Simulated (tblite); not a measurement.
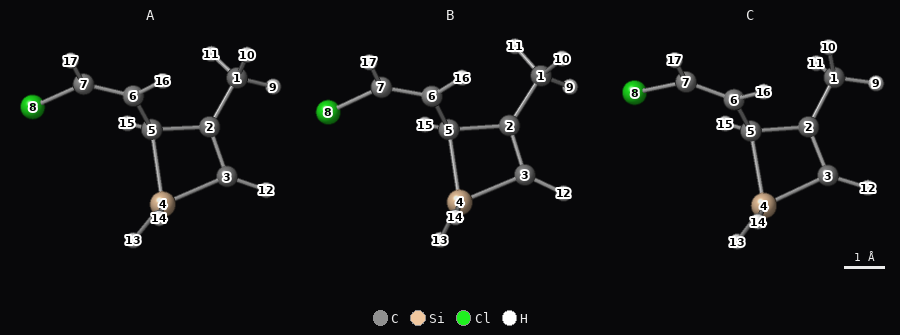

3 geometries from one relaxation of C₆H₉ClSi, in shuffled order. The picture is a ball-and-stick view, seen at a tilt.

These are results of GFN2-xTB geometry optimisation, gas phase (tblite), not measurements. 

### Order the frames from highest to lowest energy.

B, A, C. They are steps 0, 48, 99, at +35.0 kJ/mol, +1.92 kJ/mol relative to the last. Over 99 geometry steps the energy falls by 35.0 kJ/mol. The atom that moves furthest after the best rigid fit is H10 (0.90 Å). By element the largest moves are H 0.90 Å, Cl 0.58 Å, C 0.18 Å, Si 0.14 Å. Some distances before and after: C1–C2 1.570 → 1.483 Å, C2–C5 1.574 → 1.513 Å, Si4–C5 1.914 → 1.958 Å, C3–Si4 1.852 → 1.879 Å. Bond angles that change, for instance: Si4–C3–H12 131.2° → 137.9°, C3–Si4–H13 113.1° → 118.9°, C3–Si4–H14 112.8° → 118.4°. Among other motions, torsion angles change about C1–C2 by about 45°.

The GFN2-xTB geometry optimisation behind this (17 atoms in its input) took 1.4 s of wall time on one thread of Arm Neoverse N1, with a peak memory of 0.18 GiB. The host was shared with other jobs.
